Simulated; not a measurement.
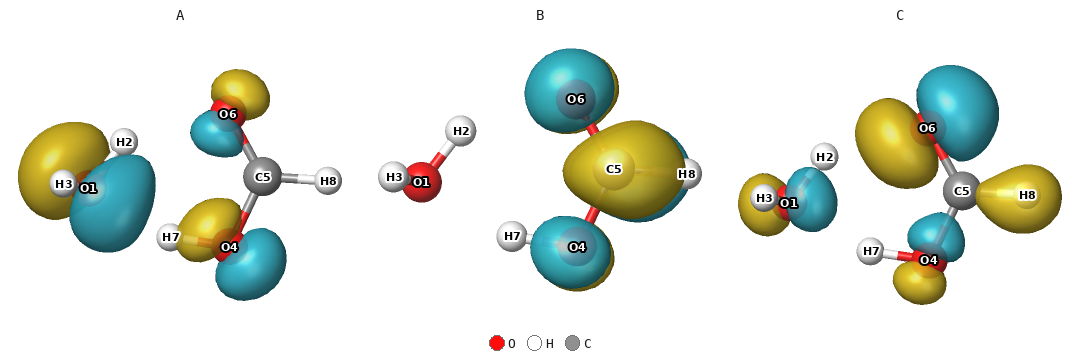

Figure. CH4O3. Three frontier orbitals at ±0.15 Å⁻³ᐟ² (yellow and cyan are the two phases), in no order.

At this geometry the atoms fall into two loosely joined parts.

The calculation used RKS PBE/def2-SVP.

```xyz
8

O    -0.8703   -0.6758   -1.2899
H    -0.0873   -1.0438   -0.7945
H    -0.4781   -0.3529   -2.1236
O    -0.4694    1.0125    0.6659
C     0.6000    0.3632    1.0963
O     1.0693   -0.6595    0.6043
H    -0.8153    0.4930   -0.1500
H     1.0512    0.8633    1.9916
```

Order the three orbitals by energy and name them.

A is the HOMO−1 (−7.47 eV). Its weight (Hirshfeld) is mainly on O1 (about 60 %), O4 (about 20 %) and O6 (about 5 %). C is the HOMO (−6.57 eV). By Hirshfeld shares it lies mainly on O6 (about 60 %), O1 (about 10 %), C5 (about 10 %), O4 (about 5 %) and H8 (about 5 %). B is the LUMO (−1.05 eV). It lies mainly on C5 (about 45 %), O6 (about 30 %) and O4 (about 15 %); π-antibonding (π*) across C5–O6.

What is the HOMO–LUMO gap?

5.52 eV between the orbital energies.

Time and hardware: the PBE/def2-SVP relaxation behind this (8 atoms in its input) took 10 s of wall time on one thread of Arm Neoverse V1. The command was `dft run input.yaml --threads 1 --pin off --max-ram 2048MiB --backend cpu --events-out ev --progress --plain --runs-dir out`. The host was shared, so the time is rough. The program was a development build.
